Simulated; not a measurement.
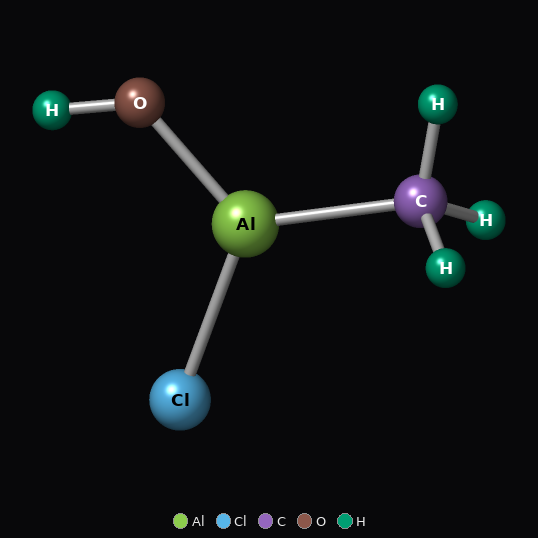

Sticks follow a distance rule. Harmonic vibrations computed with RKS PBE0-D4/def2-TZVP at a stationary point of the same level.

How many imaginary frequencies does it have?

Answer. A minimum: no imaginary frequency, and the lowest mode lies at 54 cm⁻¹.

List the wavenumbers.

Answer. 18 modes: 54, 155, 198, 211, 393, 464, 632, 663, 675, 729, 892, 1225, 1441, 1442, 3048, 3126, 3145, 3958 cm⁻¹.

The PBE0-D4/def2-TZVP vibrational analysis behind this (8 atoms in its input) took 63 s of wall time on 4 threads of Arm Neoverse V1. The host was shared with other jobs. The program was a development build.
